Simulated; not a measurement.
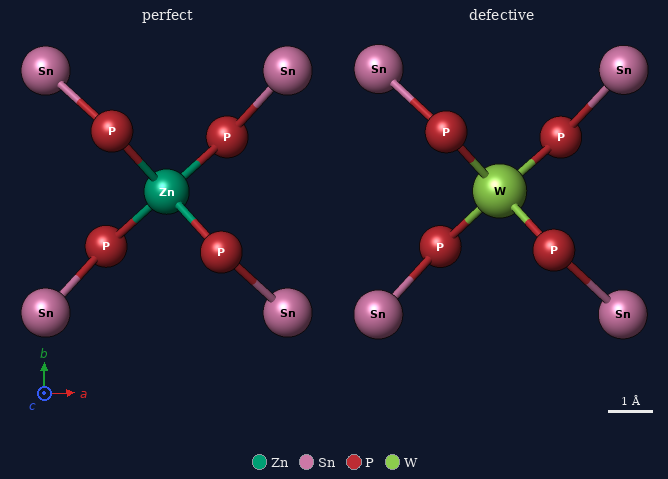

Left: perfect ZnSnP2. Right: the same region with one point defect, after relaxing the atoms in a supercell of 64 sites. Style: ball-and-stick. Shown: the atoms within 4.6 Å of one point, in a slice 4.2 Å thick across the line of sight, along the c axis.

All numbers below come from an electronic-structure code, DFT, PBEsol, PAW, plane waves. Settings: plane-wave cutoff 420 eV; k-point mesh 1 × 1 × 1; mesh shifted by (0.25, 0.25, 0.25); collinear spin. Fermi-Dirac smearing of 0.01 eV. A uniform background neutralises the charged cell. The axes drawn are those of the host's conventional cell.

Question: What kind of defect was made?

Answer: A zinc atom is replaced by tungsten.

The charge state of the cell is +2.

Question: How does the lattice respond?

Answer: In the host the Zn atom has 4 P at 2.36 Å; the W atom ends with 4 P at 2.33 to 2.34 Å. Of the host's atoms, a tin atom moves furthest from its site, by 0.08 Å. The cell's net moment is 2.00 μB.

Limits of the set-up: the cell is charged, on a uniform background, and energies carry no finite-size correction.

Timing: the PBEsol relaxation behind this (64 atoms in its input) took 13 s (wall time) on one NVIDIA GB200 GPU, with 8 threads of Arm Neoverse V2. The machine was shared with other jobs. The program was a development build.
